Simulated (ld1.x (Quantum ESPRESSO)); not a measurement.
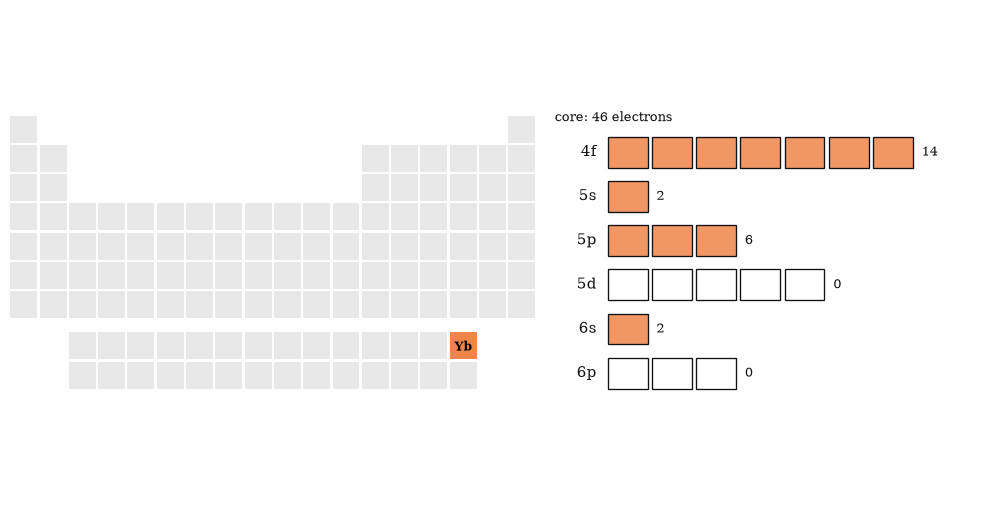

*Left, the place of ytterbium in the periodic table; right, the valence shells of the reference configuration: a box for each of the 2l + 1 orbitals, shaded by the share of the shell that is filled, with the electron count at the right.*

**Pseudopotential generation for Yb (part 1 of 2)**

- system: ytterbium (Yb, Z = 70), core [Kr] 4d10, reference valence 4f14 5s2 5p6 5d0 6s2 6p0, valence charge 24.
- method: ultrasoft potential, PBE, scalar-relativistic, made with ld1.x (Quantum ESPRESSO) 7.5

### Input
```
 &input
   title='Yb', zed=70., rel=1, dft='PBE', iswitch=3,
   config='[Xe] 4f14 5d0 6s2 6p0',
   nld=4, rlderiv=2.60, eminld=-6.0, emaxld=5.0, deld=0.02
 /
 &inputp
   pseudotype=3, tm=.true., lloc=-1, rcloc=2.05,
   nlcc=.true., new_core_ps=.true., rcore=0.50,
   which_augfun='PSQ', rmatch_augfun_nc=.true.,
   file_pseudopw='Yb.UPF', file_wfcaegen='ae.wfc', file_wfcncgen='nc.wfc', file_beta='beta', file_chi='chi', file_wfcusgen='us.wfc'
 /
8
5S  1  0   2.00   0.00  1.55  1.85  0.0
6S  2  0   2.00   0.00  1.55  1.85  0.0
5P  2  1   6.00   0.00  2.10  2.35  0.0
6P  3  1   0.00   0.00  2.10  2.35  0.0
5D  3  2   0.00   0.00  2.05  2.40  0.0
5D  3  2   0.00   1.95  2.05  2.40  0.0
4F  4  3  14.00   0.00  0.55  0.65  0.0
4F  4  3   0.00   0.85  0.55  0.65  0.0
 &test
   configts(1)='4f14 5s2 5p6 5d0 6s2 6p0'
 /
```

### Input of the test run
```
 &input
   title='Yb', zed=70., rel=1, dft='PBE', iswitch=2,
   config='[Xe] 4f14 5d0 6s2 6p0'
 /
 &test
   file_pseudo='Yb.UPF', nconf=8,
   configts(1)='4f14 5s2 5p6 5d0 6s2 6p0',
   configts(2)='4f14 5s2 5p6 5d0 6s1 6p0',
   configts(3)='4f14 5s2 5p6 5d0 6s0 6p0',
   configts(4)='4f13 5s2 5p6 5d0 6s0 6p0',
   configts(5)='4f14 5s2 5p6 5d0 6s0 6p2',
   configts(6)='4f14 5s2 5p6 5d0 6s1 6p1',
   configts(7)='4f14 5s2 5p6 5d0 6s1.5 6p0',
   configts(8)='4f12 5s2 5p6 5d0 6s0 6p0'
 /
```

Hardware: 1 CPU thread, shared host.

Run as:
```bash
ld1.x < Yb.in > Yb.out
```

### Output
```
     Program LD1 v.7.5
     --------------------------- All-electron run ----------------------------

     Yb
     scalar relativistic calculation

     atomic number is 70.00
     dft =PBE   lsd =0 sic =0 latt =0  beta=0.20 tr2=1.0E-14
     Exchange-correlation= PBE
                           (   1   4   3   4   0   0   0)
     mesh =1269 r(mesh) =  99.63413 a.u. xmin = -7.00 dx = 0.01250
     1 Ry =  13.60569312 eV, c = 137.03599908

     n l     nl                  e(Ry)          e(Ha)          e(eV)
     1 0     1S 1( 2.00)     -4501.4844     -2250.7422    -61245.8154
     2 0     2S 1( 2.00)      -762.6556      -381.3278    -10376.4579
     2 1     2P 1( 6.00)      -672.0889      -336.0445     -9144.2359
     3 0     3S 1( 2.00)      -171.9014       -85.9507     -2338.8370
     3 1     3P 1( 6.00)      -144.6057       -72.3028     -1967.4603
     4 0     4S 1( 2.00)       -33.8182       -16.9091      -460.1197
     4 1     4P 1( 6.00)       -24.8609       -12.4305      -338.2503
     3 2     3D 1(10.00)      -111.3992       -55.6996     -1515.6638
     5 0     5S 1( 2.00)        -4.0368        -2.0184       -54.9231
     5 1     5P 1( 6.00)        -2.0154        -1.0077       -27.4211
     4 2     4D 1(10.00)       -13.0777        -6.5388      -177.9311
     4 3     4F 1(14.00)        -0.2214        -0.1107        -3.0118
     5 2     5D 1( 0.00)        -0.0489        -0.0245        -0.6658
     6 0     6S 1( 2.00)        -0.2880        -0.1440        -3.9184
     6 1     6P 1( 0.00)        -0.0813        -0.0406        -1.1057

     final scf error:  2.3E-15 reached in  38 iterations

     Etot =  -28119.618122 Ry,  -14059.809061 Ha, -382586.894903 eV

     Ekin =   30648.268580 Ry,   15324.134290 Ha,  416990.937056 eV
     Encl =  -69224.606105 Ry,  -34612.303052 Ha, -941848.747218 eV
     Eh   =   11042.278697 Ry,    5521.139348 Ha,  150237.855324 eV
     Exc  =    -585.559294 Ry,    -292.779647 Ha,   -7966.940066 eV

     normalization and overlap integrals

     s(1S/1S) =  1.000000  <r> =   0.0197  <r2> =    0.0005  r(max) =   0.0123
     s(2S/2S) =  1.000000  <r> =   0.0833  <r2> =    0.0082  r(max) =   0.0708
     s(2P/2P) =  1.000000  <r> =   0.0741  <r2> =    0.0067  r(max) =   0.0572
     s(3S/3S) =  1.000000  <r> =   0.2167  <r2> =    0.0537  r(max) =   0.1997
     s(3P/3P) =  1.000000  <r> =   0.2162  <r2> =    0.0542  r(max) =   0.1972
     s(4S/4S) =  1.000000  <r> =   0.4879  <r2> =    0.2688  r(max) =   0.4557
     s(4P/4P) =  1.000000  <r> =   0.5182  <r2> =    0.3057  r(max) =   0.4790
     s(3D/3D) =  1.000000  <r> =   0.1961  <r2> =    0.0451  r(max) =   0.1595
     s(5S/5S) =  1.000000  <r> =   1.2082  <r2> =    1.6466  r(max) =   1.0661
     s(5P/5P) =  1.000000  <r> =   1.4508  <r2> =    2.4071  r(max) =   1.2386
     s(4D/4D) =  1.000000  <r> =   0.5600  <r2> =    0.3644  r(max) =   0.4912
     s(4F/4F) =  1.000001  <r> =   0.7913  <r2> =    0.8865  r(max) =   0.4851
     s(5D/5D) =  1.000000  <r> =   3.9147  <r2> =   20.6167  r(max) =   2.1202
     s(6S/6S) =  1.000000  <r> =   3.9257  <r2> =   17.6385  r(max) =   3.2838
     s(6P/6P) =  1.000000  <r> =   5.8547  <r2> =   39.8916  r(max) =   4.6600

     ------------------------ End of All-electron run ------------------------

     --------------------- Generating US pseudopotential ---------------------

      Generating local potential from pseudized AE potential:
      Matching radius rcloc =   2.0500

      Local pseudo, rcloc= 2.068 Estimated cut-off energy=     5.86 Ry

      Computing core charge for nlcc:

       r > 0.50 : true rho core
      Core charge pseudized with two Bessel functions
      Integrated core pseudo-charge :  22.40
      Wfc-us  5S rcutus= 1.871  Estimated cut-off energy=    15.54 Ry
      Wfc-us  6S rcutus= 1.871  Estimated cut-off energy=    30.93 Ry
      Wfc-us  5P rcutus= 2.343  Estimated cut-off energy=    15.53 Ry
      Wfc-us  6P rcutus= 2.343  Estimated cut-off energy=    28.75 Ry
      Wfc-us  5D rcutus= 2.402  Estimated cut-off energy=    19.31 Ry
      Wfc-us  5D rcutus= 2.402  Estimated cut-off energy=    32.53 Ry
      Wfc-us  4F rcutus= 0.655  Estimated cut-off energy=   361.04 Ry
      Wfc-us  4F rcutus= 0.655  Estimated cut-off energy=   364.64 Ry

     Q pseudized with Bessel functions
     Expected ecutrho=    2180.4712 due to l1=  3   l2=  3

     ------------------- End of pseudopotential generation -------------------

     --------------------------- All-electron run ----------------------------

     Yb
     scalar relativistic calculation

     atomic number is 70.00
     dft =PBE   lsd =0 sic =0 latt =0  beta=0.20 tr2=1.0E-14
     Exchange-correlation= PBE
                           (   1   4   3   4   0   0   0)
     mesh =1269 r(mesh) =  99.63413 a.u. xmin = -7.00 dx = 0.01250
     1 Ry =  13.60569312 eV, c = 137.03599908

     n l     nl                  e(Ry)          e(Ha)          e(eV)
     1 0     1S 1( 2.00)     -4501.4844     -2250.7422    -61245.8154
     2 0     2S 1( 2.00)      -762.6556      -381.3278    -10376.4579
     2 1     2P 1( 6.00)      -672.0889      -336.0445     -9144.2359
     3 0     3S 1( 2.00)      -171.9014       -85.9507     -2338.8370
     3 1     3P 1( 6.00)      -144.6057       -72.3028     -1967.4603
     4 0     4S 1( 2.00)       -33.8182       -16.9091      -460.1197
     4 1     4P 1( 6.00)       -24.8609       -12.4305      -338.2503
     3 2     3D 1(10.00)      -111.3992       -55.6996     -1515.6638
     5 0     5S 1( 2.00)        -4.0368        -2.0184       -54.9231
     5 1     5P 1( 6.00)        -2.0154        -1.0077       -27.4211
     4 2     4D 1(10.00)       -13.0777        -6.5388      -177.9311
     4 3     4F 1(14.00)        -0.2214        -0.1107        -3.0118
     5 2     5D 1( 0.00)        -0.0489        -0.0245        -0.6658
     6 0     6S 1( 2.00)        -0.2880        -0.1440        -3.9184
     6 1     6P 1( 0.00)        -0.0813        -0.0406        -1.1057

     final scf error:  2.3E-15 reached in  38 iterations

     Etot =  -28119.618122 Ry,  -14059.809061 Ha, -382586.894903 eV

     Ekin =   30648.268580 Ry,   15324.134290 Ha,  416990.937056 eV
     Encl =  -69224.606105 Ry,  -34612.303052 Ha, -941848.747218 eV
     Eh   =   11042.278697 Ry,    5521.139348 Ha,  150237.855324 eV
     Exc  =    -585.559294 Ry,    -292.779647 Ha,   -7966.940066 eV

     normalization and overlap integrals

     s(1S/1S) =  1.000000  <r> =   0.0197  <r2> =    0.0005  r(max) =   0.0123
     s(2S/2S) =  1.000000  <r> =   0.0833  <r2> =    0.0082  r(max) =   0.0708
     s(2P/2P) =  1.000000  <r> =   0.0741  <r2> =    0.0067  r(max) =   0.0572
     s(3S/3S) =  1.000000  <r> =   0.2167  <r2> =    0.0537  r(max) =   0.1997
     s(3P/3P) =  1.000000  <r> =   0.2162  <r2> =    0.0542  r(max) =   0.1972
     s(4S/4S) =  1.000000  <r> =   0.4879  <r2> =    0.2688  r(max) =   0.4557
     s(4P/4P) =  1.000000  <r> =   0.5182  <r2> =    0.3057  r(max) =   0.4790
     s(3D/3D) =  1.000000  <r> =   0.1961  <r2> =    0.0451  r(max) =   0.1595
     s(5S/5S) =  1.000000  <r> =   1.2082  <r2> =    1.6466  r(max) =   1.0661
     s(5P/5P) =  1.000000  <r> =   1.4508  <r2> =    2.4071  r(max) =   1.2386
     s(4D/4D) =  1.000000  <r> =   0.5600  <r2> =    0.3644  r(max) =   0.4912
     s(4F/4F) =  1.000001  <r> =   0.7913  <r2> =    0.8865  r(max) =   0.4851
     s(5D/5D) =  1.000000  <r> =   3.9147  <r2> =   20.6167  r(max) =   2.1202
     s(6S/6S) =  1.000000  <r> =   3.9257  <r2> =   17.6385  r(max) =   3.2838
     s(6P/6P) =  1.000000  <r> =   5.8547  <r2> =   39.8916  r(max) =   4.6600

     ------------------------ End of All-electron run ------------------------

     Computing logarithmic derivative in   2.60589
     Computing logarithmic derivative in   2.60589
     Computing the partial wave expansion
     R is outside the sphere for l=    0 j= 0.00
     R is outside the sphere for l=    0 j= 0.00
     R is outside the sphere for l=    1 j= 0.00
     R is outside the sphere for l=    1 j= 0.00
     R is outside the sphere for l=    2 j= 0.00
     R is outside the sphere for l=    2 j= 0.00
     R is outside the sphere for l=    3 j= 0.00
     R is outside the sphere for l=    3 j= 0.00

     ---------------------- Testing the pseudopotential ----------------------

     Yb
     scalar relativistic calculation

     atomic number is 70.00   valence charge is 24.00
     dft =PBE   lsd =0 sic =0 latt =0  beta=0.20 tr2=1.0E-14
     mesh =1269 r(mesh) =  99.63413 xmin = -7.00 dx = 0.01250

     n l     nl             e AE (Ry)        e PS (Ry)    De AE-PS (Ry)
     4 3     4F   1(14.00)       -0.22136       -0.22131       -0.00005
     1 0     5S   1( 2.00)       -4.03678       -4.03674       -0.00003
     2 1     5P   1( 6.00)       -2.01541       -2.01538       -0.00003
     3 2     5D   1( 0.00)       -0.04894       -0.04893       -0.00001
     2 0     6S   1( 2.00)       -0.28800       -0.28799       -0.00001
     3 1     6P   1( 0.00)       -0.08127       -0.08127       -0.00000

     eps = 8.2E-15  iter = 11

     Etot =  -28119.618122 Ry,  -14059.809061 Ha, -382586.894903 eV
     Etotps =  -602.493990 Ry,    -301.246995 Ha,   -8197.348340 eV

     Ekin =     473.594895 Ry,     236.797448 Ha,    6443.586809 eV
     Encl =   -1084.042250 Ry,    -542.021125 Ha,  -14749.146180 eV
     Ehrt =     502.264993 Ry,     251.132496 Ha,    6833.663356 eV
     Ecxc =    -154.990483 Ry,     -77.495242 Ha,   -2108.752955 eV
     (Ecc =     -84.158562 Ry,     -42.079281 Ha,   -1145.035571 eV)
     Epseu=    -339.321145 Ry,    -169.660573 Ha,   -4616.699370 eV

     ---------------------- End of pseudopotential test ----------------------
```

### Output of the test run (extracts)
```
     ---------------------- Testing the pseudopotential ----------------------

     Yb
     scalar relativistic calculation

     atomic number is 70.00   valence charge is 24.00
     dft =PBE   lsd =0 sic =0 latt =0  beta=0.20 tr2=1.0E-14
     mesh =1269 r(mesh) =  99.63413 xmin = -7.00 dx = 0.01250

     n l     nl             e AE (Ry)        e PS (Ry)    De AE-PS (Ry)
     4 3     4F   1(14.00)       -0.22136       -0.22131       -0.00005
     1 0     5S   1( 2.00)       -4.03678       -4.03674       -0.00003
     2 1     5P   1( 6.00)       -2.01541       -2.01538       -0.00003
     3 2     5D   1( 0.00)       -0.04894       -0.04893       -0.00001
     2 0     6S   1( 2.00)       -0.28800       -0.28799       -0.00001
     3 1     6P   1( 0.00)       -0.08127       -0.08127       -0.00000

     eps = 3.8E-15  iter = 13

     Etot =  -28119.618122 Ry,  -14059.809061 Ha, -382586.894904 eV
     Etotps =  -602.493991 Ry,    -301.246995 Ha,   -8197.348347 eV

     Ekin =     473.594894 Ry,     236.797447 Ha,    6443.586798 eV
     Encl =   -1084.042250 Ry,    -542.021125 Ha,  -14749.146180 eV
     Ehrt =     502.264993 Ry,     251.132496 Ha,    6833.663357 eV
     Ecxc =    -154.990483 Ry,     -77.495242 Ha,   -2108.752955 eV
     (Ecc =     -84.158562 Ry,     -42.079281 Ha,   -1145.035571 eV)
     Epseu=    -339.321145 Ry,    -169.660572 Ha,   -4616.699367 eV

     ---------------------- End of pseudopotential test ----------------------

     ---------------------- Testing the pseudopotential ----------------------

     Yb
     scalar relativistic calculation

     atomic number is 70.00   valence charge is 24.00
     dft =PBE   lsd =0 sic =0 latt =0  beta=0.20 tr2=1.0E-14
     mesh =1269 r(mesh) =  99.63413 xmin = -7.00 dx = 0.01250

     n l     nl             e AE (Ry)        e PS (Ry)    De AE-PS (Ry)
     4 3     4F   1(14.00)       -0.71593       -0.71494       -0.00099
     1 0     5S   1( 2.00)       -4.53711       -4.53756        0.00045
     2 1     5P   1( 6.00)       -2.51482       -2.51356       -0.00126
     3 2     5D   1( 0.00)       -0.47471       -0.47469       -0.00001
     2 0     6S   1( 1.00)       -0.68165       -0.68166        0.00000
     3 1     6P   1( 0.00)       -0.40642       -0.40700        0.00058

     eps = 8.3E-15  iter =  9

     Etot =  -28119.138079 Ry,  -14059.569039 Ha, -382580.363581 eV
     Etotps =  -602.013737 Ry,    -301.006868 Ha,   -8190.814159 eV
     dEtot_ae =       0.480043 Ry
     dEtot_ps =       0.480254 Ry,   Delta E=      -0.000211 Ry

     Ekin =     473.568056 Ry,     236.784028 Ha,    6443.221645 eV
     Encl =   -1072.119376 Ry,    -536.059688 Ha,  -14586.927220 eV
     Ehrt =     490.683609 Ry,     245.341805 Ha,    6676.090609 eV
     Ecxc =    -154.706994 Ry,     -77.353497 Ha,   -2104.895891 eV
     (Ecc =     -84.158562 Ry,     -42.079281 Ha,   -1145.035571 eV)
     Epseu=    -339.439032 Ry,    -169.719516 Ha,   -4618.303302 eV

     ---------------------- End of pseudopotential test ----------------------

     ---------------------- Testing the pseudopotential ----------------------

     Yb
     scalar relativistic calculation

     atomic number is 70.00   valence charge is 24.00
     dft =PBE   lsd =0 sic =0 latt =0  beta=0.20 tr2=1.0E-14
     mesh =1269 r(mesh) =  99.63413 xmin = -7.00 dx = 0.01250

     n l     nl             e AE (Ry)        e PS (Ry)    De AE-PS (Ry)
     4 3     4F   1(14.00)       -1.29606       -1.29513       -0.00094
     1 0     5S   1( 2.00)       -5.12455       -5.12740        0.00285
     2 1     5P   1( 6.00)       -3.09810       -3.09646       -0.00164
     3 2     5D   1( 0.00)       -0.98342       -0.98416        0.00074
     2 0     6S   1( 0.00)       -1.12126       -1.12162        0.00036
     3 1     6P   1( 0.00)       -0.76823       -0.77223        0.00400

     eps = 3.3E-15  iter = 14

     Etot =  -28118.238053 Ry,  -14059.119027 Ha, -382568.118113 eV
     Etotps =  -601.113191 Ry,    -300.556595 Ha,   -8178.561605 eV
     dEtot_ae =       1.380069 Ry
     dEtot_ps =       1.380800 Ry,   Delta E=      -0.000731 Ry

     Ekin =     473.225936 Ry,     236.612968 Ha,    6438.566869 eV
     Encl =   -1058.064925 Ry,    -529.032463 Ha,  -14395.706680 eV
     Ehrt =     477.575452 Ry,     238.787726 Ha,    6497.745048 eV
     Ecxc =    -154.412107 Ry,     -77.206054 Ha,   -2100.883745 eV
     (Ecc =     -84.158562 Ry,     -42.079281 Ha,   -1145.035571 eV)
     Epseu=    -339.437547 Ry,    -169.718773 Ha,   -4618.283097 eV

     ---------------------- End of pseudopotential test ----------------------

     ---------------------- Testing the pseudopotential ----------------------

     Yb
     scalar relativistic calculation

     atomic number is 70.00   valence charge is 24.00
     dft =PBE   lsd =0 sic =0 latt =0  beta=0.20 tr2=1.0E-14
     mesh =1269 r(mesh) =  99.63413 xmin = -7.00 dx = 0.01250

     n l     nl             e AE (Ry)        e PS (Ry)    De AE-PS (Ry)
     4 3     4F   1(13.00)       -2.64555       -2.71245        0.06690  !
     1 0     5S   1( 2.00)       -6.30397       -6.36898        0.06500  !
     2 1     5P   1( 6.00)       -4.19685       -4.28283        0.08598  !
     3 2     5D   1( 0.00)       -1.84198       -1.87637        0.03440  !
     2 0     6S   1( 0.00)       -1.78208       -1.78939        0.00731  !
     3 1     6P   1( 0.00)       -1.32428       -1.33452        0.01025  !

     eps = 4.2E-15  iter = 17

     Etot =  -28116.284060 Ry,  -14058.142030 Ha, -382541.532677 eV
     Etotps =  -599.135224 Ry,    -299.567612 Ha,   -8151.649995 eV
     dEtot_ae =       3.334062 Ry
     dEtot_ps =       3.358767 Ry,   Delta E=      -0.024705 Ry

     Ekin =     458.243326 Ry,     229.121663 Ha,    6234.718072 eV
     Encl =   -1024.758097 Ry,    -512.379048 Ha,  -13942.544192 eV
     Ehrt =     448.474610 Ry,     224.237305 Ha,    6101.807917 eV
     Ecxc =    -152.785675 Ry,     -76.392837 Ha,   -2078.755003 eV
     (Ecc =     -84.158562 Ry,     -42.079281 Ha,   -1145.035571 eV)
     Epseu=    -328.309388 Ry,    -164.154694 Ha,   -4466.876789 eV

     ---------------------- End of pseudopotential test ----------------------

     ---------------------- Testing the pseudopotential ----------------------

     Yb
     scalar relativistic calculation

     atomic number is 70.00   valence charge is 24.00
     dft =PBE   lsd =0 sic =0 latt =0  beta=0.20 tr2=1.0E-14
     mesh =1269 r(mesh) =  99.63413 xmin = -7.00 dx = 0.01250

     n l     nl             e AE (Ry)        e PS (Ry)    De AE-PS (Ry)
     4 3     4F   1(14.00)       -0.44305       -0.44820        0.00515  !
     1 0     5S   1( 2.00)       -4.26704       -4.26600       -0.00104
     2 1     5P   1( 6.00)       -2.24320       -2.24045       -0.00275
     3 2     5D   1( 0.00)       -0.19968       -0.19770       -0.00198
     2 0     6S   1( 0.00)       -0.40886       -0.40782       -0.00104
     3 1     6P   1( 2.00)       -0.17232       -0.17203       -0.00029

     eps = 9.0E-15  iter = 15

     Etot =  -28119.174089 Ry,  -14059.587045 Ha, -382580.853531 eV
     Etotps =  -602.050334 Ry,    -301.025167 Ha,   -8191.312083 eV
     dEtot_ae =       0.444033 Ry
     dEtot_ps =       0.443657 Ry,   Delta E=       0.000376 Ry

     Ekin =     475.220357 Ry,     237.610178 Ha,    6465.702340 eV
     Encl =   -1078.591954 Ry,    -539.295977 Ha,  -14674.991127 eV
     Ehrt =     497.025368 Ry,     248.512684 Ha,    6762.374632 eV
     Ecxc =    -154.826610 Ry,     -77.413305 Ha,   -2106.523340 eV
     (Ecc =     -84.158562 Ry,     -42.079281 Ha,   -1145.035571 eV)
     Epseu=    -340.877495 Ry,    -170.438747 Ha,   -4637.874587 eV

     ---------------------- End of pseudopotential test ----------------------
```

(Continued in part 2.) Outcome of the run: generated, but the overlap operator is not positive, so unusable.

The calculation behind this took 2.9 s (wall time) on one thread (processor not recorded).
